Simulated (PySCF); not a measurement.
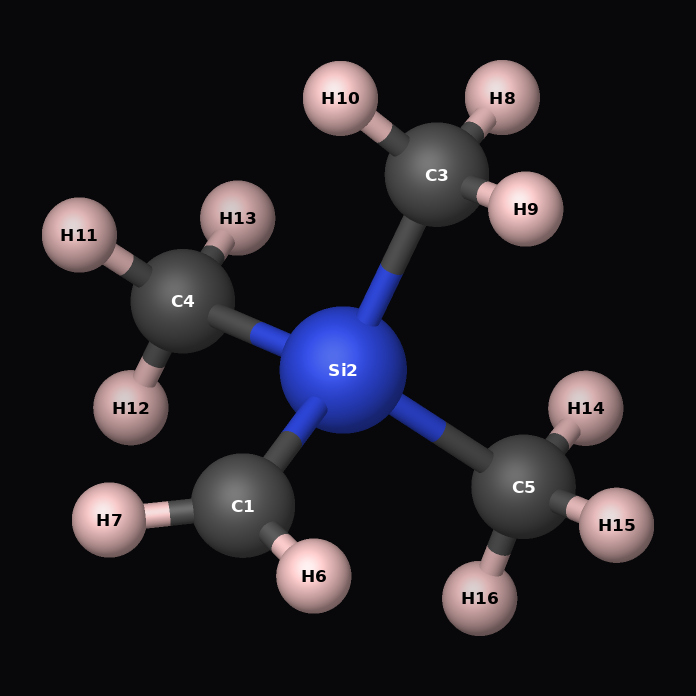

The species is neutral and a spin doublet. Computed geometry: GFN2-xTB optimisation. No frequency run is at hand to confirm it as a minimum. Level of theory: UKS B3LYP, pcH-1 on C H Si, non-relativistic (PySCF 2.14.0). Fermi-contact and spin-dipolar terms alone, no spin-orbit part.

### Which nucleus has the largest dipolar (anisotropic) hyperfine coupling?

13C at C1: principal values −76.2, −75.9, 152.1 MHz.

List the isotropic and dipolar parts for the nuclei with the largest dipolar parts, one of each equivalent set. Atoms whose distances differ by more than 0.02 Å in this geometry are listed apart.

```csv
atom,isotope,a_iso (MHz),dipolar part (MHz)
C1,13C,79.2,"−76.2, −75.9, 152.1"
H6,1H,−57.5,"−37.1, −0.6, 37.7"
H7,1H,−58.1,"−37.2, −0.4, 37.7"
C3,13C,34.4,"−3.5, −3.4, 6.9"
H10,1H,−2.3,"−3.4, −1.2, 4.6"
H9,1H,−2.3,"−3.2, −1.3, 4.5"
C5,13C,20.5,"−2.3, −2.2, 4.5"
H16,1H,−1.3,"−3.0, −1.4, 4.4"
```

The geometry is semi-empirical. Around Si such bond lengths and angles can be off by a tenth of an ångström or more and by several degrees, and values that hang on the shape move with them.

The PySCF run behind this (16 atoms in its input) took 42 s on one thread (processor not recorded).
